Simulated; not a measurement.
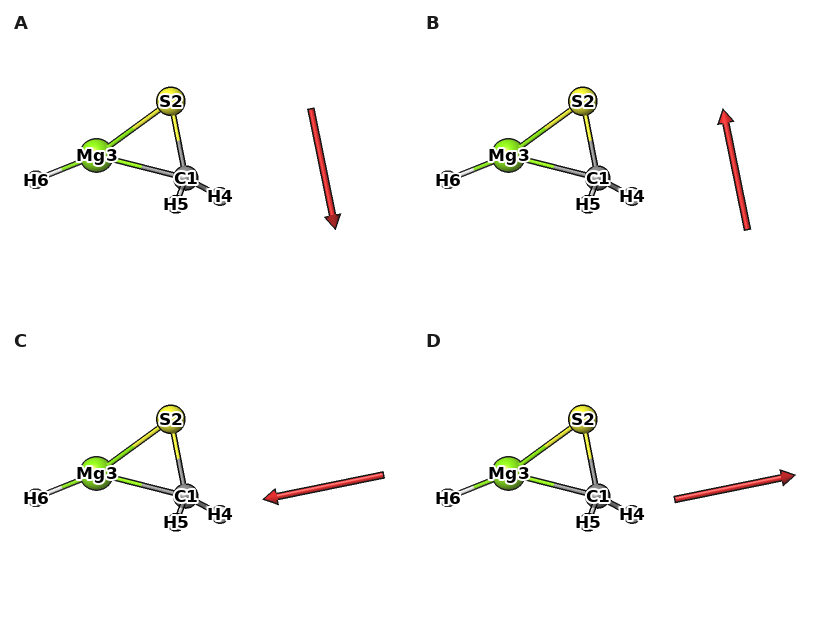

The same molecule four times, each with an arrow. State: neutral, doublet. Computed geometry: PBE0-D4/def2-TZVP optimisation. No frequency run is at hand to confirm it as a minimum. Properties computed with UKS PBE0-D4/def2-TZVP.

### Which arrow points along the dipole moment, from the negative to the positive end?

A. The dipole moment is 1.21 D; it points from the side of S2 to the side of H4, H5 (the outermost atoms at the two ends).

Timing: the PBE0-D4/def2-TZVP relaxation behind this (6 atoms in its input) took 40 s of wall time on 2 threads of Arm Neoverse V1. The host was shared with other jobs. The program was a development build.
